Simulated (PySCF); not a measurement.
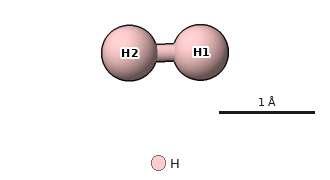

Fig. 1: The input geometry (ball-and-stick view, seen on its broad side; atoms are numbered from 1 in the order of the input). Bond lengths as drawn: H–H 0.76 Å.

# Geometry relaxation of H$_{2}$

System: H$_{2}$.
Method: RKS PBE0-D4/def2-TZVP, density fitting (PySCF 2.14.0).

Input file
```python
import json, numpy as np
from pyscf import gto, scf, dft, mp, cc
EV, BOHR = 27.211386245988, 0.529177210903
mol = gto.M(atom="""
H 0.268645 1.408100 0.426573
H 0.557422 1.302506 -0.264078
""", basis="def2-tzvp", charge=0, spin=0, max_memory=7225, verbose=0)
def mean_field(mol, dm=None):
    mf = dft.RKS(mol, xc="pbe0").density_fit()
    mf.conv_tol = 1e-9; mf.grids.level = 4
    mf.kernel(dm0=dm)
    if not mf.converged: mf = mf.newton().run(mf.mo_coeff, mf.mo_occ)
    assert mf.converged
    return mf
def d4(mol):
    from pyscf.dispersion.dftd4 import DFTD4Dispersion
    real = gto.M(atom=[(mol.atom_pure_symbol(i), mol.atom_coord(i)) for i in range(2)], unit='B', charge=mol.charge, spin=None, basis='def2-svp', verbose=0)
    r = DFTD4Dispersion(real, xc="pbe0", atm=True).get_dispersion(grad=True); return r["energy"], r["gradient"]
def energy_and_gradient(mol, dm=None):
    mf = mean_field(mol, dm); e, g = d4(mol)
    return mf, (mf.e_tot + e) * EV, (mf.nuc_grad_method().kernel()[:2] + g) * EV / BOHR
out = {}
# rational-function steps on a BFGS-updated Hessian; the first Hessian (eV/A^2) comes from GFN2-xTB
H = np.load("h0.npy"); x = mol.atom_coords(unit="A").ravel(); dm = old = None; trust = 0.2; steps = []
for it in range(90):
    mol.set_geom_(x.reshape(-1, 3), unit="A"); mf, e, g = energy_and_gradient(mol, dm); g = g.ravel(); dm = mf.make_rdm1()
    print(f"relax step {it + 1}: E = {e:.6f} eV, largest force component {abs(g).max():.4f} eV/A", flush=True); steps.append([e, x.reshape(-1, 3).tolist(), (-g).reshape(-1, 3).tolist()])
    if abs(g).max() < 0.008: out['converged'] = True; break
    if old is not None:
        s, z = x - old[0], g - old[1]
        if s @ z > 1e-8: H = H + np.outer(z, z) / (s @ z) - np.outer(H @ s, H @ s) / (s @ H @ s)
        trust = max(0.03, trust / 2) if e > old[2] + 1e-4 else min(0.35, trust * 1.3)
    w, V = np.linalg.eigh(H); w = np.maximum(abs(w), 0.08); f = V.T @ g; M = np.diag(np.append(w, 0.0)); M[-1, :-1] = M[:-1, -1] = f
    dx = V @ (-f / (w - np.linalg.eigvalsh(M)[0])); big = np.linalg.norm(dx.reshape(-1, 3), axis=1).max(); dx *= min(1, trust / big)
    old = (x, g, e); x = x + dx
out.update(energy=e, forces=steps[-1][2], positions=steps[-1][1], steps=steps)
out['s2'] = mf.spin_square()[0]; out['nelec'] = mol.nelec
print(f"Total energy {out['energy']:.6f} eV, <S^2> {out['s2']:.4f}")
json.dump(out, open("out.json", "w"), default=float)
```

Launch command:
```bash
OMP_NUM_THREADS=4 python run.py
```

What the program printed
```
relax step 1: E = -31.789044 eV, largest force component 0.3183 eV/A
relax step 2: E = -31.790751 eV, largest force component 0.0544 eV/A
relax step 3: E = -31.790800 eV, largest force component 0.0017 eV/A
```

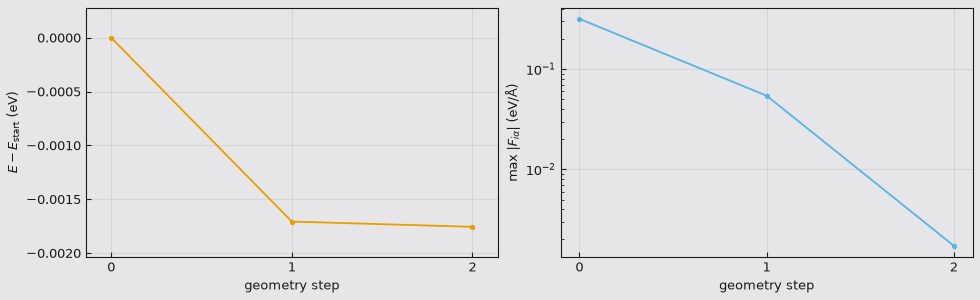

Fig. 2: Progress of the relaxation, step by step (the first geometry is step 0 here and step 1 in the log). The energy falls by 0.002 eV in 2 geometry steps. Largest force component: 0.32 eV/Å at the start, 0.0017 eV/Å at the end. The largest moves after the best rigid fit, 0.005 Å, are those of H1 and H2. Among the contacts that change: H1–H2 0.756 → 0.746 Å. (Atoms are counted from 1 in the order of the input.)

```
Total energy -31.790800 eV, <S^2> 0.0000
```

Trajectory as extended XYZ (Å, eV, eV/Å), 3 frames, from step=1 to step=3
```
2
Properties=species:S:1:pos:R:3:forces:R:3 step=1 energy=-31.78904
H     0.2686    1.4081    0.4266    0.1331  -0.0487  -0.3183
H     0.5574    1.3025   -0.2641   -0.1331   0.0487   0.3183
2
Properties=species:S:1:pos:R:3:forces:R:3 step=2 energy=-31.79075
H     0.2709    1.4073    0.4213   -0.0228   0.0083   0.0544
H     0.5552    1.3033   -0.2588    0.0228  -0.0083  -0.0544
2
Properties=species:S:1:pos:R:3:forces:R:3 step=3 energy=-31.79080
H     0.2705    1.4074    0.4220    0.0007  -0.0003  -0.0017
H     0.5555    1.3032   -0.2595   -0.0007   0.0003   0.0017
```

Key numbers

| quantity | value |
| --- | --- |
| outcome | converged |
| total energy | −31.7908 eV |
| largest force (length of the vector) at the end | 0.002 eV/Å |
| hardware | 4 threads of Oxide Virtual Turin-like, 27 GiB of memory available, shared host |
| wall time | 1.7 s (CPU time 3 s) |
| peak memory | 0.17 GiB |
